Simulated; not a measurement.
**Run report: EuPtSi$_{3}$, geometry relaxation (part 1 of 2)**

EuPtSi$_{3}$ (I4mm, 10 atoms in the cell), computed with DFT PBE+U, scalar-relativistic, plane waves, PAW, Ueff = 6 eV on Eu f, spin-polarised.

Figures and captions count atoms from 1; the log counts them from 0 in places.

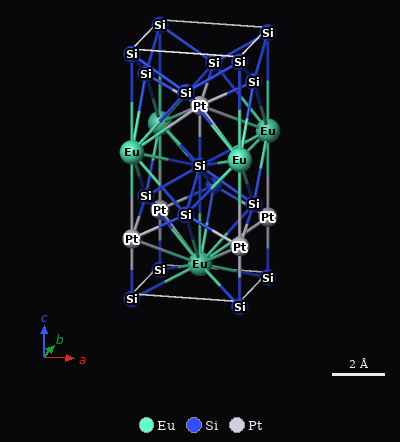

Fig. 1: The starting structure (ball-and-stick view of the cell of the calculation, seen slightly off an axis).

Input
```yaml
crystal:
  lattice:
    - [4.3235205649, 0.0, 0.0]
    - [0.0, 4.3235205649, 0.0]
    - [0.0, 0.0, 9.8639136581]
  atoms:
    - { symbol: Eu, position: [0.0, 0.0, 0.5782920126], spin: 7.57 }
    - { symbol: Si, position: [0.0, 0.5, 0.3382875194] }
    - { symbol: Si, position: [0.5, 0.0, 0.3382875194] }
    - { symbol: Si, position: [0.0, 0.0, 0.9780742224] }
    - { symbol: Pt, position: [0.0, 0.0, 0.2248557261] }
    - { symbol: Eu, position: [0.5, 0.5, 1.0782920126], spin: -7.57 }
    - { symbol: Si, position: [0.5, 1.0, 0.8382875194] }
    - { symbol: Si, position: [1.0, 0.5, 0.8382875194] }
    - { symbol: Si, position: [0.5, 0.5, 1.4780742224] }
    - { symbol: Pt, position: [0.5, 0.5, 0.7248557261] }
basis:
  ecutwfc: 420
  ecutrho_ratio: 4
kpoints:
  mp_grid: { grid: [10, 10, 4] }
hamiltonian:
  xc: pbe
  hubbard: { sites: [{ species: Eu, l: f, u_eff: 6.0 }] }
scf:
  occupations: { method: gaussian, width: 0.05 }
  lower_state_search: "off"
output:
  forces: true
  stress: true
  eigenvalues: true
  populations: true
magnetization:
  spin_polarized: true
relax:
  f_tol: 0.01
  max_steps: 30
  cell: { stress_tol: 0.05 }
checkpoint:
  read: start.run
  write: ck
  compress: false
  write_wavefunctions: false
  write_every: 100000
```

Run on 4 threads of AMD EPYC (Zen 3), 189 GiB of memory available, shared host.

Launch command:
```bash
dft run input.yaml --threads 4 --pin off --max-ram 10240MiB --backend cpu --events-out ev --progress --plain --runs-dir out
```

What the program printed
```
Warning: checkpoint.read: spin seed differs: saved fac215c9c683…, current 2a0e97642205…; the loaded state replaces the seed-built initial guess (but the starting_ns of a DFT+U solve that opens without the state's occupation matrices), so the run may converge into the producing seed's basin, or, where the symmetry group that follows from this deck's starting moments and starting_ns does not hold the saved magnetisation, lose that magnetisation at its first build. Where atoms have moved since the state was saved, this difference can also decide whether moments are moved with them. A self-consistent run of this deck without the state starts from its starting moments and, under a DFT+U term, its starting_ns
Eu: projections on atomic orbitals take those of the free atom [Kr 4d10] 4f7 5s2 5p6 5d0 6s2, of charge +0.00 (hamiltonian.pseudopotentials.projection_atoms); the dataset's partial waves leave at most 1.0e-3 of an orbital's norm unspanned inside its sphere
Si: projections on atomic orbitals take those of the free atom [Ne] 3s2 3p2, of charge +0.00 (hamiltonian.pseudopotentials.projection_atoms); the dataset's partial waves leave at most 6.1e-8 of an orbital's norm unspanned inside its sphere
Pt: projections on atomic orbitals take those of the free atom [Kr 4d10 4f14] 5s2 5p6 5d9 6s1, of charge +0.00 (hamiltonian.pseudopotentials.projection_atoms); the dataset's partial waves leave at most 9.1e-5 of an orbital's norm unspanned inside its sphere
Engine: dft, x86_64-unknown-linux-gnu
Pseudopotentials: kind: paw
Pseudopotential: Eu, paw, valence charge 17, recommended cutoff 420 eV (normal), Eu.paw
Pseudopotential: Si, paw, valence charge 4, recommended cutoff 420 eV (normal), Si.paw
Pseudopotential: Pt, paw, valence charge 18, recommended cutoff 420 eV (normal), Pt.paw
Functional definition: PBE
  parameter kappa = 0.804
  parameter beta = 0.06672455060314922
  exchange = pbe_x(kappa = kappa, mu = beta*pi^2/3)
  correlation = pbe_c(beta = beta)
Crystal: 10 atoms, lattice volume = 184.384 Å³
Basis set: ecut = 420 eV, 3569 PW (Γ), exchange–correlation on 60×60×144 points (8 copies of the dense FFT grid, shifted against one another)
Bands: 66, of which v1, the nominal top of the filled ones, is band 47 counted from 1 (46 counted from 0)
Symmetry: 8 space group operations
Space group: P4mm (ITA 99), of the structure as read, at distance tolerance 5.7e-5 Å
Magnetic group: BNS 99.170 (UNI 830), of the structure as read, at distance tolerance 5.7e-5 Å
k-points: 63 of 400 (time reversal used)
Non-local potential: Eu, projectors of the file, l = 0: 3, l = 1: 2, l = 2: 2, l = 3: 3
Non-local potential: Si, projectors of the file, l = 0: 2, l = 1: 2, l = 2: 2
Non-local potential: Pt, projectors of the file, l = 0: 3, l = 1: 2, l = 2: 2, l = 3: 1
PAW form: soft (Blöchl's): semilocal exchange-correlation on the pseudo side does not see the compensation charge
PAW one-centre angular grid: Eu, 590 points (default); XC on 64 Gauss nodes
PAW one-centre angular grid: Si, 110 points (default); XC on 64 Gauss nodes
PAW one-centre angular grid: Pt, 590 points (default); XC on 64 Gauss nodes
Initial density: read from a saved state, or passed on in memory by an earlier SCF of this step, an earlier step, the calling program or the single point that the run made first
Stability of the state it starts from, as read at its close in the collinear treatment: not read negative (Ritz values of 1 − χ₀K, real part plus size of imaginary part, from 0.99 to 1.2, by its mixing steps under the symmetry group of the SCF that read it); nothing settles its magnetic order
Starting moments: Σ|m| = 15.14 μB on 2 of 10 sites; this step starts from the density that it was given
Initial wavefunctions: pseudopotential atomic-orbital guess
Functional: x = pbe(κ = 0.804, μ = 0.2195149727645171), c = pbe(β = 0.06672455060314922)
the translation (0.5, 0.5, 0.5) carries every atom to within crystal.symmetry.tolerance of an atom of its element with the starting moment reversed, but both spin channels are solved: the run starts from a saved state that isn't shown to keep it, or this solve from the single point that its walk made first
iter 1 solved again at ethr=2.31e-6 eV; its pass at ethr=3.10e-3 eV (dr2=2.17e-3 eV) is discarded
SCF iter   1: F=—  HF=-46400.404019 eV  |F-HF|=—  |Δ(HF+E_count)|=         —  Δρ=2.57e-4 (↑2.57e-4 ↓2.57e-4)  dr2=1.20e-3  dr2_m=4.98e-6  M=-0.000 μB ∫|m|=14.311 μB  β_m=0.30  ethr=2.31e-6  ⟨swp⟩=4.6  Hψ=59961  notcnv=0
preconditioner: auto → Kerker (q_TF=auto, 2.439 Å⁻¹)  [metal: Δε(μ)=0.009 eV  Ē_g=10.223 eV  σ=0.050 eV  W_gap=0.10  n_scr=54 (ndim 8)  ℏωp=23.5 eV  f_vac=0.000  D(μ)=4.27/eV (n_scr^D=26)]
spin=Collinear: Kerker preconditioning applied to the charge; magnetization (m = ρ↑ − ρ↓) channel mixes plain (no charge-response kernel on spin).
SCF iter   2: F=—  HF=-46400.403877 eV  |F-HF|=—  |Δ(HF+E_count)|=   1.42e-4  Δρ=1.72e-4 (↑1.72e-4 ↓1.72e-4)  dr2=5.65e-4  dr2_m=2.57e-6  M=-0.000 μB ∫|m|=14.312 μB  β_m=0.57  ethr=1.28e-6  ⟨swp⟩=1.1  Hψ=8335  notcnv=0
SCF iter   3: F=—  HF=-46400.403744 eV  |F-HF|=—  |Δ(HF+E_count)|=   1.33e-4  Δρ=6.17e-5 (↑6.17e-5 ↓6.15e-5)  dr2=6.45e-5  dr2_m=6.62e-7  M=-0.000 μB ∫|m|=14.313 μB  β_m=0.65  ethr=6.01e-7  ⟨swp⟩=2.0  Hψ=9624  notcnv=0
SCF iter   4: F=—  HF=-46400.403740 eV  |F-HF|=—  |Δ(HF+E_count)|=   3.99e-6  Δρ=3.43e-5 (↑3.43e-5 ↓3.39e-5)  dr2=5.68e-6  dr2_m=7.26e-7  M=0.000 μB ∫|m|=14.314 μB  β_m=0.55  ethr=6.86e-8  ⟨swp⟩=2.2  Hψ=12699  notcnv=0
SCF iter   5: F=—  HF=-46400.403738 eV  |F-HF|=—  |Δ(HF+E_count)|=   1.45e-6  Δρ=1.30e-5 (↑1.30e-5 ↓1.30e-5)  dr2=1.35e-6  dr2_m=1.42e-8  M=-0.000 μB ∫|m|=14.313 μB  β_m=0.77  ethr=6.05e-9  ⟨swp⟩=2.0  Hψ=14146  notcnv=0
SCF iter   6: F=-46400.403738 eV  HF=-46400.403738 eV  |F-HF|=2.33e-8  |Δ(HF+E_count)|=   7.08e-9  Δρ=2.46e-6 (↑2.46e-6 ↓2.46e-6)  dr2=8.25e-8  dr2_m=1.42e-10  M=0.000 μB ∫|m|=14.313 μB  ethr=1.06e-10  ⟨swp⟩=7.3  Hψ=44576  notcnv=0
SCF 1 converged in 6 iterations: F = -46400.403738 eV  dr2 = 8.25e-8
  greatest PAW one-centre occupation: 1.000 electrons in one spin orbital (limit 2), on the Pt atom at site 9 (counted from 0), in its partial waves of l = 0
relax step   1: F+E_penalty+E_count = -46400.40373846 eV  Δ(F+E_penalty+E_count) = +0.000e0 eV  max|allowed force component| = 2.683e-2 eV/Å  Δτ_max = 0.0000 Å  P = +0.054 GPa  Ω = 184.384 Å³  (6 SCF iters, dr2 threshold 1.00e-7 eV, accepted)
Crystal: 10 atoms, lattice volume = 184.498 Å³
Initial density: handed on by an earlier stage of this run
Initial wavefunctions: those handed on with the density
the translation (0.5, 0.5, 0.5) carries every atom to within crystal.symmetry.tolerance of an atom of its element with the starting moment reversed, but both spin channels are solved: the run starts from a saved state that isn't shown to keep it, or this solve from the single point that its walk made first
iter 1 solved again at ethr=8.63e-8 eV; its pass at ethr=3.10e-3 eV (dr2=8.12e-5 eV) is discarded
SCF iter   1: F=—  HF=-46400.403723 eV  |F-HF|=—  |Δ(HF+E_count)|=         —  Δρ=4.00e-4 (↑4.00e-4 ↓4.00e-4)  dr2=7.09e-5  dr2_m=2.59e-4  M=0.000 μB ∫|m|=14.313 μB  β_m=0.30  ethr=8.63e-8  ⟨swp⟩=3.0  Hψ=35636  notcnv=0
preconditioner: auto → Kerker (q_TF=auto, 2.438 Å⁻¹)  [metal: Δε(μ)=0.016 eV  Ē_g=10.218 eV  σ=0.050 eV  W_gap=0.18  n_scr=54 (ndim 8)  ℏωp=23.5 eV  f_vac=0.000  D(μ)=4.17/eV (n_scr^D=26)]
spin=Collinear: Kerker preconditioning applied to the charge; magnetization (m = ρ↑ − ρ↓) channel mixes plain (no charge-response kernel on spin).
SCF iter   2: F=—  HF=-46400.403799 eV  |F-HF|=—  |Δ(HF+E_count)|=   7.60e-5  Δρ=2.87e-4 (↑2.87e-4 ↓2.87e-4)  dr2=3.13e-5  dr2_m=1.34e-4  M=-0.000 μB ∫|m|=14.313 μB  β_m=0.65  ethr=7.54e-8  ⟨swp⟩=2.0  Hψ=10954  notcnv=0
SCF iter   3: F=—  HF=-46400.403853 eV  |F-HF|=—  |Δ(HF+E_count)|=   5.41e-5  Δρ=2.93e-5 (↑2.93e-5 ↓2.93e-5)  dr2=3.79e-6  dr2_m=9.10e-7  M=-0.000 μB ∫|m|=14.313 μB  β_m=0.60  ethr=3.33e-8  ⟨swp⟩=2.0  Hψ=14332  notcnv=0
SCF iter   4: F=—  HF=-46400.403853 eV  |F-HF|=—  |Δ(HF+E_count)|=   3.06e-7  Δρ=1.18e-5 (↑1.18e-5 ↓1.18e-5)  dr2=7.12e-7  dr2_m=8.50e-8  M=-0.000 μB ∫|m|=14.313 μB  β_m=0.58  ethr=4.03e-9  ⟨swp⟩=2.0  Hψ=14609  notcnv=0
SCF iter   5: F=—  HF=-46400.403852 eV  |F-HF|=—  |Δ(HF+E_count)|=   1.41e-7  Δρ=4.10e-6 (↑4.10e-6 ↓4.10e-6)  dr2=2.24e-7  dr2_m=5.01e-9  M=-0.000 μB ∫|m|=14.313 μB  β_m=0.69  ethr=7.58e-10  ⟨swp⟩=2.0  Hψ=13758  notcnv=0
SCF iter   6: F=-46400.403852 eV  HF=-46400.403852 eV  |F-HF|=1.66e-8  |Δ(HF+E_count)|=   3.40e-8  Δρ=1.32e-6 (↑1.32e-6 ↓1.32e-6)  dr2=3.11e-8  dr2_m=2.48e-10  M=-0.000 μB ∫|m|=14.313 μB  ethr=4.79e-11  ⟨swp⟩=8.9  Hψ=46219  notcnv=0
SCF 2 converged in 6 iterations: F = -46400.403852 eV  dr2 = 3.11e-8
  greatest PAW one-centre occupation: 1.000 electrons in one spin orbital (limit 2), on the Pt atom at site 4 (counted from 0), in its partial waves of l = 0
relax step   2: F+E_penalty+E_count = -46400.40385231 eV  Δ(F+E_penalty+E_count) = -1.139e-4 eV  max|allowed force component| = 7.396e-3 eV/Å  Δτ_max = 0.0025 Å  P = -0.013 GPa  Ω = 184.498 Å³  energy of the carried Pulay correction = -4.471e-5 eV  (6 SCF iters, dr2 threshold 4.50e-8 eV, accepted)
Initial wavefunctions: pseudopotential atomic-orbital guess (no wavefunctions were taken with the density)
the translation (0.5, 0.5, 0.5) carries every atom to within crystal.symmetry.tolerance of an atom of its element with the starting moment reversed, but both spin channels are solved: the run starts from a saved state that isn't shown to keep it, or this solve from the single point that its walk made first
iter 1 solved again at ethr=2.94e-7 eV; its pass at ethr=3.10e-3 eV (dr2=2.76e-4 eV) is discarded
SCF iter   1: F=—  HF=-46400.403902 eV  |F-HF|=—  |Δ(HF+E_count)|=         —  Δρ=5.59e-6 (↑5.59e-6 ↓5.59e-6)  dr2=3.62e-8  dr2_m=9.52e-10  M=0.000 μB ∫|m|=14.313 μB  β_m=0.30  ethr=2.94e-7  ⟨swp⟩=4.6  Hψ=63584  notcnv=0
eigensolver tolerance schedule: the retry pair's looser diagonalisation over-reported the residual by 7625.75 of it (diagonalisation noise at 2.61 of the residual, at the tolerance the schedule requests for it); recorded, not acted on — ethr = c·dr2/N_el stays at c = 1.0e-1
preconditioner: auto → Kerker (q_TF=auto, 2.438 Å⁻¹)  [metal: Δε(μ)=0.016 eV  Ē_g=10.218 eV  σ=0.050 eV  W_gap=0.18  n_scr=54 (ndim 8)  ℏωp=23.5 eV  f_vac=0.000  D(μ)=4.18/eV (n_scr^D=26)]
spin=Collinear: Kerker preconditioning applied to the charge; magnetization (m = ρ↑ − ρ↓) channel mixes plain (no charge-response kernel on spin).
SCF iter   2: F=—  HF=-46400.403896 eV  |F-HF|=—  |Δ(HF+E_count)|=   6.03e-6  Δρ=4.00e-6 (↑4.00e-6 ↓4.00e-6)  dr2=2.43e-8  dr2_m=6.02e-10  M=-0.000 μB ∫|m|=14.313 μB  β_m=0.65  ethr=3.85e-11  ⟨swp⟩=3.7  Hψ=21251  notcnv=0
SCF iter   3: F=—  HF=-46400.403897 eV  |F-HF|=—  |Δ(HF+E_count)|=   5.68e-7  Δρ=9.63e-7 (↑9.37e-7 ↓9.63e-7)  dr2=8.99e-9  dr2_m=1.47e-10  M=0.000 μB ∫|m|=14.313 μB  β_m=0.58  ethr=2.58e-11  ⟨swp⟩=2.6  Hψ=13099  notcnv=0
SCF iter   4: F=—  HF=-46400.403897 eV  |F-HF|=—  |Δ(HF+E_count)|=   1.05e-8  Δρ=7.42e-7 (↑7.37e-7 ↓7.42e-7)  dr2=1.86e-9  dr2_m=3.37e-11  M=0.000 μB ∫|m|=14.313 μB  β_m=0.79  ethr=9.56e-12  ⟨swp⟩=2.4  Hψ=11213  notcnv=0
SCF iter   5: F=—  HF=-46400.403897 eV  |F-HF|=—  |Δ(HF+E_count)|=   1.32e-8  Δρ=3.05e-7 (↑2.78e-7 ↓3.05e-7)  dr2=3.96e-10  dr2_m=4.64e-11  M=0.000 μB ∫|m|=14.313 μB  β_m=0.72  ethr=1.98e-12  ⟨swp⟩=2.3  Hψ=12703  notcnv=0
SCF iter   6: F=-46400.403897 eV  HF=-46400.403897 eV  |F-HF|=3.86e-10  |Δ(HF+E_count)|=  1.24e-10  Δρ=1.51e-7 (↑1.43e-7 ↓1.51e-7)  dr2=8.10e-11  dr2_m=5.73e-12  M=-0.000 μB ∫|m|=14.313 μB  ethr=1.00e-12  ⟨swp⟩=7.4  Hψ=42056  notcnv=0
SCF 3 converged in 6 iterations: F = -46400.403897 eV  dr2 = 8.10e-11
relax step   3: F+E_penalty+E_count = -46400.40389703 eV  Δ(F+E_penalty+E_count) = -4.472e-5 eV  max|allowed force component| = 7.347e-3 eV/Å  Δτ_max = 0.0000 Å  P = -0.014 GPa  Ω = 184.498 Å³  stress off target by 2.07e-2 GPa  SCF on the basis re-selected at this cell (its energy is not comparable with the rows above)  (6 SCF iters)
```

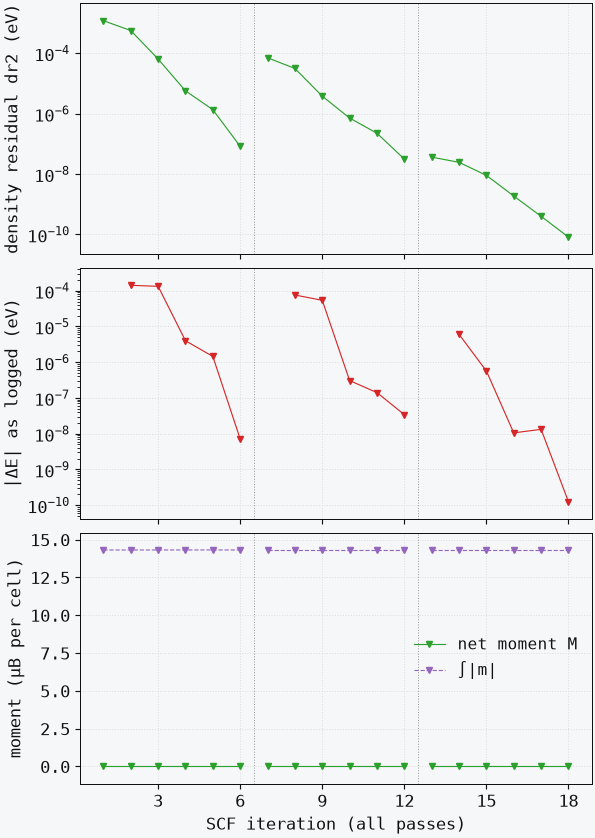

Fig. 2: Convergence of the self-consistent field: density residual dr2, size of the energy change and magnetic moment against the SCF iteration. The dotted lines part the SCF passes of the relaxation: geometry steps, rejected trials and re-solves on a re-selected basis. The passes take 6, 6 and 6 iterations. The net moment stays at 0.0 μB per cell.

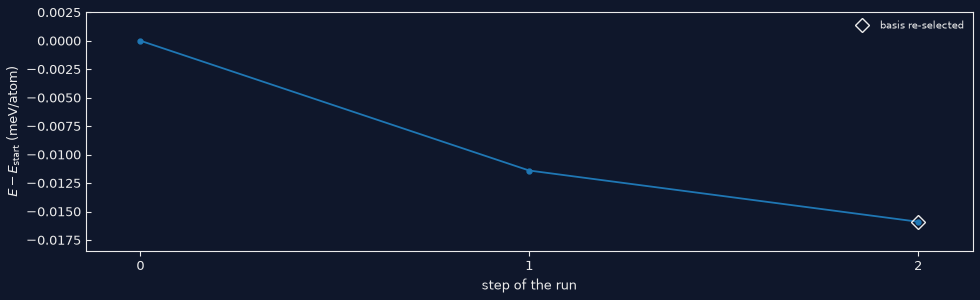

Fig. 3: Progress of the relaxation, step by step (the first geometry is step 0 here and step 1 in the log). The energy falls by next to nothing (0.0 meV per atom) in 1 geometry step. Largest force component: 0.027 eV/Å at the start, 0.0073 eV/Å at the end. Pressure: 0.05 GPa at the start and −0.01 GPa at the end. No atom moves by more than 0.005 Å relative to the cell. A last SCF at the same geometry on a re-selected plane-wave basis shifts the energy by next to nothing (0.0 meV per atom).

```
basis re-selected at this cell: Δ(F+E_penalty+E_count) = -4.472e-5 eV, ΔP = -0.000 GPa vs the last step (what re-selecting the basis moved, of the pressure what is left beyond the Pulay correction that the steps carried, after the strain that the cell walked since its last selection, with what the two solves' SCF thresholds leave and, on support functions, any second-order correction that the steps lacked; it is no measure of the basis error at this ecutwfc). This SCF's stress stands 2.07e-2 GPa from its target on what of the cell is left free (relax.cell.stress_tol is 5.00e-2 GPa) and its largest allowed force component is 7.35e-3 eV/Å (relax.f_tol is 1.00e-2 eV/Å): within both
SCF converged after 6 iterations
Magnetization: -0.0000 μB (47.0000 up, 47.0000 down)
Absolute magnetization: 14.3167 μB (∫|ρ↑−ρ↓|, with the PAW one-centre terms)
Spin contamination: 7.0423 ħ² per cell (⟨S²⟩ above its minimum at these occupations)
```

Timing: the PBE+U cell relaxation behind this (10 atoms in its input) needed 8 min on 4 threads of AMD EPYC (Zen 3). The machine was shared, and the program was a development build.
